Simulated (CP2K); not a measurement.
# The O K edge of vinylene carbonate in the gas phase

Vinylene carbonate (C₃H₂O₃) as a free molecule: its O 1s excitations, computed by linear-response time-dependent DFT in CP2K (PBE with 45 % exact exchange, aug-cc-pVDZ basis) at a relaxed geometry; the core level is corrected by the GW2X method. Each line is drawn as a Gaussian of 0.6 eV full width. Dashed lines mark the ionisation thresholds.

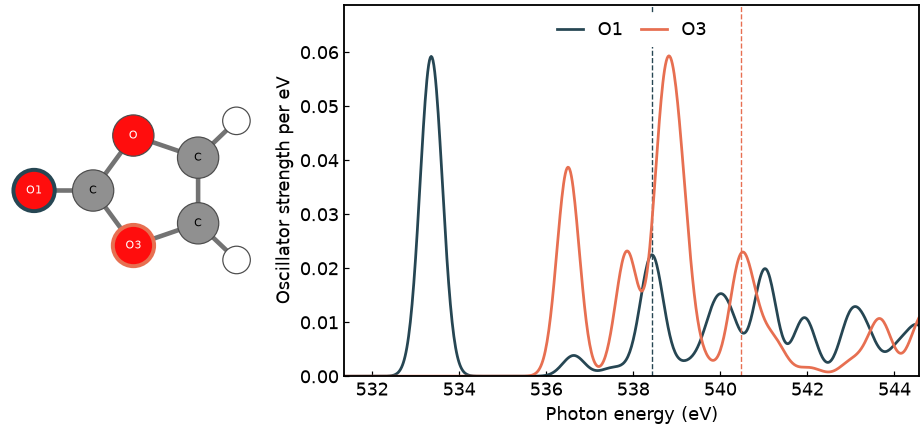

**Which O atom has its first maximum at the lowest photon energy?** O1 (bonded to C), at 533.4 eV.

**How far apart are the first maxima of O1 and O3?** 3.1 eV.

The level of O3 is the deepest: its ionisation energy, 540.5 eV, exceeds that of O1 by 2.0 eV. O3 stands for two atoms with the same bonds; the curves are for one atom. Vibrations and relativity are left out; lines and thresholds can be off by up to about 3 eV. Past the threshold the finite basis replaces the continuum by separate lines, which shouldn't be read one by one.

Cost of the run (CP2K, core-level spectrum, PBEh(45%), all-electron, C3H2O3, 8 atoms, basis aug-cc-pVDZ): 19 s of wall time on 2 threads of Arm Neoverse V2, shared host.
